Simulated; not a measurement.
# Geometry relaxation of MoS₃ (part 1 of 4)

System: MoS₃ (slab, 4 atoms in the cell).
Method: DFT PBE+D3(BJ), scalar-relativistic, plane waves, PAW, PAW set soft_1, spin-polarised.

The input holds or restrains some coordinates. Forces given for the steps count only the free coordinates. Figures and captions count atoms from 1; the log counts them from 0 in places.

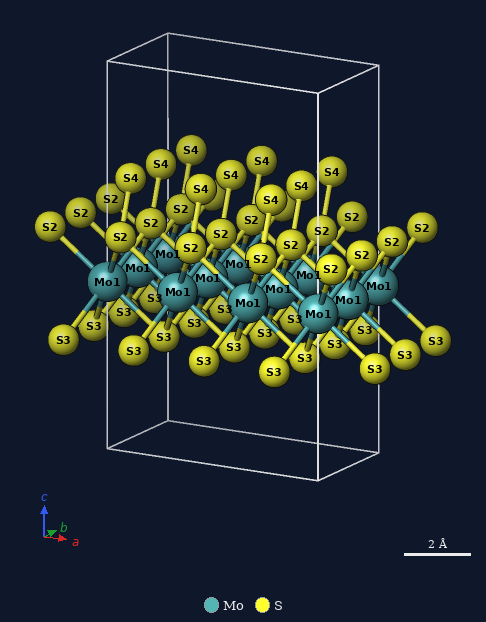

The input geometry (ball-and-stick view of the 3 × 2 repeat of the cell, with the vacuum cut short, seen slightly off an axis; bonded neighbours outside the cell are drawn too; atoms are numbered from 1 in the order of the input). An atom can appear more than once, as a periodic image. Near neighbours in the periodic cell (some may lie outside the picture): Mo has 6 S at 2.42 Å; S has 3 Mo at 2.42 Å and 1 S at 1.97 Å; S has 3 Mo at 2.42 Å; S has 1 S at 1.97 Å.

**Input file**
```yaml
crystal:
  lattice:
    - [3.1348192647, 0.0, 0.0]
    - [-1.5674096324, 2.7148331195, 0.0]
    - [0.0, 0.0, 18.7189729337]
  atoms:
    - { symbol: Mo, position: [0.0, 0.0, 0.2996684961] }
    - { symbol: S, position: [0.3333333333, 0.6666666667, 0.3856500546] }
    - { symbol: S, position: [0.6666666667, 0.3333333333, 0.2136869375] }
    - { symbol: S, position: [0.3333333333, 1.0, 0.4747103872], spin: 2.0 }
basis:
  ecutwfc: 420
kpoints:
  mp_grid: { grid: [9, 9, 1] }
hamiltonian:
  xc: pbe
  pseudopotentials: { kind: paw, paw: { folder: soft_1 } }
  dispersion: d3bj
scf:
  occupations: { method: gaussian, width: 0.1 }
output:
  forces: true
  eigenvalues: true
  populations: true
  write_density: true
  write_potential: true
  elf: true
  volumetric_format: npy
magnetization:
  spin_polarized: true
relax:
  adjacent_minimum: "off"
  f_tol: 0.025
  max_steps: 16
  constraints: [{ sites: [0, 1, 2] }, { sites: [3], fix: xy }]
efield:
  axis: 3
  dipole_correction: true
  ramp_width: 0.04
```

Hardware: 1 thread of Arm Neoverse V1, 24 GiB of memory available, shared host.

Launched with:
```bash
dft run input.yaml --threads 1 --pin off --max-ram 3072MiB --backend cpu --events-out ev --progress --plain --runs-dir out
```

**What the program printed**
```
Engine: dft, aarch64-unknown-linux-gnu
Pseudopotentials: kind: paw
Pseudopotential: Mo, paw, valence charge 14, recommended cutoff 420 eV (normal), [file]
Pseudopotential: S, paw, valence charge 6, recommended cutoff 420 eV (normal), [file]
Functional definition: PBE
  parameter kappa = 0.804
  parameter beta = 0.06672455060314922
  exchange = pbe_x(kappa = kappa, mu = beta*pi^2/3)
  correlation = pbe_c(beta = beta)
Crystal: 4 atoms, lattice volume = 159.308 Å³
Basis set: ecut = 420 eV, 3075 PW (Γ), exchange–correlation on 48×48×256 points (8 copies of the dense FFT grid, shifted against one another)
Bands: 21, of which v1, the nominal top of the filled ones, is band 16 counted from 1 (15 counted from 0)
Symmetry: 1 space group operations
k-points: 41 of 81 (time reversal used)
Non-local potential: Mo, projectors of the file, l = 0: 3, l = 1: 2, l = 2: 2, l = 3: 1
Non-local potential: S, projectors of the file, l = 0: 2, l = 1: 2, l = 2: 1
PAW form: soft (Blöchl's): semilocal exchange-correlation on the pseudo side does not see the compensation charge
PAW one-centre angular grid: Mo, 590 points (default); XC on 64 Gauss nodes
PAW one-centre angular grid: S, 110 points (default); XC on 64 Gauss nodes
Initial density: superposition of atomic densities (neutral atoms: chi_scale 0, normalization atom)
Starting moments: Σ|m| = 2 μB on 1 of 4 sites
Initial wavefunctions: pseudopotential atomic-orbital guess
Functional: x = pbe(κ = 0.804, μ = 0.2195149727645171), c = pbe(β = 0.06672455060314922)
SCF iter   1: F=—  HF=-7663.912428 eV  |F-HF|=—  |Δ(HF+E_count)|=         —  Δρ=2.64e-2 (↑2.64e-2 ↓2.55e-2)  dr2=5.66e0  dr2_m=2.11e-1  M=0.877 μB ∫|m|=0.936 μB  β_m=0.53  ethr=3.10e-3  p=-0.000 e·Å  D=-2.40e-7 V/Å  ΔV_dip=0.00 eV  dr2_dipole=4.70e-1  V_vac-E_F(+/−)=5.32/5.32 eV  ⟨swp⟩=11.4  Hψ=13604  notcnv=0
Mixer restart at iter 1: flushing history
efield: sawtooth ramp at fractional position 0.8242 (placed from the atoms, in the widest stretch of the axis that holds none; the zero of the levels goes with the place), width 0.0400; the density the first Hamiltonian is built on has a dipole p = -0.000 e·Å; the dipole correction subtracts the counter field D = -2.40e-7 V/Å, which shifts the + side's vacuum level by +0.00 eV against the − side's; the planar-averaged density in the ramp window peaks in size at 1.1e-6 e/Å³
preconditioner: auto → LDOS  [metal: Δε(μ)=0.002 eV  Ē_g=9.148 eV  σ=0.100 eV  W_gap=0.01  n_scr=12 (ndim 8)  ℏωp=14.4 eV  f_vac=0.548  D(μ)=3.47/eV (n_scr^D=10)]
spin=Collinear: LDOS preconditioning applied to the charge; magnetization (m = ρ↑ − ρ↓) channel mixes plain (no charge-response kernel on spin).
SCF iter   2: F=—  HF=-7663.568893 eV  |F-HF|=—  |Δ(HF+E_count)|=   3.44e-1  Δρ=1.79e-2 (↑1.79e-2 ↓1.67e-2)  dr2=2.46e0  dr2_m=9.67e-2  M=0.594 μB ∫|m|=0.712 μB  β_m=0.54  ethr=3.10e-3  p=-0.001 e·Å  D=-1.52e-3 V/Å  ΔV_dip=0.03 eV  dr2_dipole=1.63e-1  V_vac-E_F(+/−)=5.20/5.17 eV  ⟨swp⟩=2.4  Hψ=3484  notcnv=0  defer=41
density mixer auto → msr1: a metal under ldos (density of states about μ 1.02 of a free-electron gas's, 12 screened modes)
SCF iter   3: F=—  HF=-7663.666141 eV  |F-HF|=—  |Δ(HF+E_count)|=   9.72e-2  Δρ=4.85e-3 (↑4.85e-3 ↓4.19e-3)  dr2=1.19e-1  dr2_m=9.91e-3  M=0.108 μB ∫|m|=0.352 μB  β_m=0.67  ethr=3.10e-3  p=0.008 e·Å  D=9.16e-3 V/Å  ΔV_dip=-0.17 eV  dr2_dipole=1.30e-2  V_vac-E_F(+/−)=5.04/5.21 eV  ⟨swp⟩=3.5  Hψ=3612  notcnv=0  defer=41
SCF iter   4: F=—  HF=-7663.778564 eV  |F-HF|=—  |Δ(HF+E_count)|=         —  Δρ=3.26e-3 (↑2.77e-3 ↓3.26e-3)  dr2=3.14e-2  dr2_m=1.08e-2  M=0.008 μB ∫|m|=0.105 μB  β_m=0.67  ethr=3.73e-4  p=-0.012 e·Å  D=-1.38e-2 V/Å  ΔV_dip=0.26 eV  dr2_dipole=1.38e-3  V_vac-E_F(+/−)=5.33/5.07 eV  ⟨swp⟩=2.8  Hψ=3385  notcnv=0  defer=37
SCF iter   5: F=—  HF=-7663.765507 eV  |F-HF|=—  |Δ(HF+E_count)|=   1.31e-2  Δρ=9.84e-4 (↑8.95e-4 ↓9.84e-4)  dr2=1.14e-3  dr2_m=1.02e-3  M=0.003 μB ∫|m|=0.061 μB  β_m=0.77  ethr=9.82e-5  p=-0.005 e·Å  D=-6.17e-3 V/Å  ΔV_dip=0.12 eV  dr2_dipole=8.69e-5  V_vac-E_F(+/−)=5.36/5.24 eV  ⟨swp⟩=2.5  Hψ=2572  notcnv=0  defer=37
SCF iter   6: F=—  HF=-7663.767229 eV  |F-HF|=—  |Δ(HF+E_count)|=   1.72e-3  Δρ=4.94e-4 (↑4.94e-4 ↓4.24e-4)  dr2=1.42e-3  dr2_m=2.19e-4  M=0.002 μB ∫|m|=0.030 μB  β_m=0.69  ethr=3.56e-6  p=-0.006 e·Å  D=-6.76e-3 V/Å  ΔV_dip=0.13 eV  dr2_dipole=1.57e-4  V_vac-E_F(+/−)=5.32/5.19 eV  ⟨swp⟩=3.6  Hψ=4046  notcnv=0  defer=37
SCF iter   7: F=—  HF=-7663.767126 eV  |F-HF|=—  |Δ(HF+E_count)|=   1.03e-4  Δρ=2.38e-4 (↑2.34e-4 ↓2.38e-4)  dr2=1.57e-4  dr2_m=7.54e-5  M=0.002 μB ∫|m|=0.019 μB  β_m=0.76  ethr=3.56e-6  p=-0.004 e·Å  D=-5.03e-3 V/Å  ΔV_dip=0.09 eV  dr2_dipole=3.98e-5  V_vac-E_F(+/−)=5.33/5.24 eV  ⟨swp⟩=2.2  Hψ=2477  notcnv=0  defer=37
SCF iter   8: F=—  HF=-7663.767187 eV  |F-HF|=—  |Δ(HF+E_count)|=   6.05e-5  Δρ=1.25e-4 (↑8.86e-5 ↓1.25e-4)  dr2=7.92e-5  dr2_m=1.27e-5  M=0.001 μB ∫|m|=0.007 μB  β_m=0.74  ethr=4.90e-7  p=-0.005 e·Å  D=-5.58e-3 V/Å  ΔV_dip=0.10 eV  dr2_dipole=1.06e-5  V_vac-E_F(+/−)=5.33/5.22 eV  ⟨swp⟩=2.0  Hψ=2725  notcnv=0  defer=37
SCF iter   9: F=—  HF=-7663.767190 eV  |F-HF|=—  |Δ(HF+E_count)|=   2.96e-6  Δρ=3.54e-5 (↑3.54e-5 ↓2.51e-5)  dr2=4.12e-6  dr2_m=1.17e-6  M=0.000 μB ∫|m|=0.003 μB  β_m=0.76  ethr=2.48e-7  p=-0.005 e·Å  D=-5.28e-3 V/Å  ΔV_dip=0.10 eV  dr2_dipole=3.78e-7  V_vac-E_F(+/−)=5.33/5.23 eV  ⟨swp⟩=2.6  Hψ=2562  notcnv=0  defer=37
SCF iter  10: F=—  HF=-7663.767192 eV  |F-HF|=—  |Δ(HF+E_count)|=   1.76e-6  Δρ=1.39e-5 (↑1.08e-5 ↓1.39e-5)  dr2=1.06e-6  dr2_m=1.54e-7  M=0.000 μB ∫|m|=0.001 μB  β_m=0.72  ethr=1.29e-8  p=-0.005 e·Å  D=-5.32e-3 V/Å  ΔV_dip=0.10 eV  dr2_dipole=1.16e-7  V_vac-E_F(+/−)=5.33/5.23 eV  ⟨swp⟩=3.0  Hψ=3519  notcnv=0  defer=37
SCF iter  11: F=—  HF=-7663.767192 eV  |F-HF|=—  |Δ(HF+E_count)|=   1.23e-7  Δρ=4.42e-6 (↑4.26e-6 ↓4.42e-6)  dr2=7.39e-8  dr2_m=2.32e-8  M=-0.000 μB ∫|m|=0.000 μB  β_m=0.76  ethr=3.30e-9  p=-0.005 e·Å  D=-5.34e-3 V/Å  ΔV_dip=0.10 eV  dr2_dipole=2.45e-8  V_vac-E_F(+/−)=5.33/5.23 eV  ⟨swp⟩=2.2  Hψ=2676  notcnv=0  defer=37
SCF iter  12: F=-7663.767192 eV  HF=-7663.767192 eV  |F-HF|=7.43e-9  |Δ(HF+E_count)|=   6.72e-8  Δρ=1.52e-6 (↑1.52e-6 ↓1.51e-6)  dr2=4.92e-9  dr2_m=2.75e-9  M=-0.000 μB ∫|m|=0.000 μB  ethr=2.31e-10  p=-0.005 e·Å  D=-5.32e-3 V/Å  ΔV_dip=0.10 eV  dr2_dipole=3.78e-11  V_vac-E_F(+/−)=5.33/5.23 eV  ⟨swp⟩=14.9  Hψ=15903  notcnv=0
WARN: the starting moments were not kept: the SCF closed with an absolute magnetisation of 8.7e-5 μB, where they sum to 2 μB in size (1 site). That is at most 0.1 of that sum. Measured as dr2_m measures the in/out step, that magnetisation stands 9.3e-10 eV from none, at or under the dr2_threshold of 1.6e-5 eV: it is no larger than a step whose dr2_m would equal this threshold. The system may hold no moment; this SCF shows only that its start led to no more than that. To try another start: raise the starting moments (crystal.atoms[].spin, magnetization.per_species, magnetization.initial_magnetization, or on a non-collinear deck that types none of these the spinor_matrix: blocks that start its atoms; where the total moment is fixed, keep their sum and leave initial_magnetization as it is; typed ones take the place of any that the run laid by itself, positive ones on a crystal's lanthanoids without a Hubbard term where scf.initial_density.shell_occupations: [] is typed) or, if the notice of its spin-set hold's release reads "site moments contracting" or "site moments show no strong build", lengthen the hold (scf.mixing.spin_hold: { on: { confirm: 4 } }). Each may lead to a state that holds a moment. A second SCF, from the converged charge density, with the starting moments and any scf.initial_density.shell_occupations laid on it anew, would have followed, and was not run: the deck does not ask for one (magnetization.retry_lost_moments is false, the default). To let it run, set magnetization.retry_lost_moments: true and run the deck again, where that key's refused combinations let it; where memory then withholds it, that run's warning says so.
SCF 1 converged in 12 iterations: F = -7663.767192 eV  dr2 = 4.92e-9
  greatest PAW one-centre occupation: 0.999 electrons in one spin orbital (limit 2), on the Mo atom at site 0 (counted from 0), in its partial waves of l = 0
relax step   1: F+E_penalty+E_count = -7663.76719187 eV  Δ(F+E_penalty+E_count) = +0.000e0 eV  max|allowed force component| = 1.373e0 eV/Å  Δτ_max = 0.0000 Å  (12 SCF iters, dr2 threshold 1.56e-5 eV, accepted)
Initial density: handed on by an earlier stage of this run
Starting moments: Σ|m| = 2 μB on 1 of 4 sites; this step starts from the density that it was given
Initial wavefunctions: those handed on with the density
iter 1 solved again at ethr=2.33e-4 eV; its pass at ethr=3.10e-3 eV (dr2=7.45e-2 eV) is discarded
```

Cost: the PBE+D3(BJ) relaxation behind this (4 atoms in its input) took 3.6 min (wall time) on one thread of Arm Neoverse V1. The machine was shared, and the program was a development build.
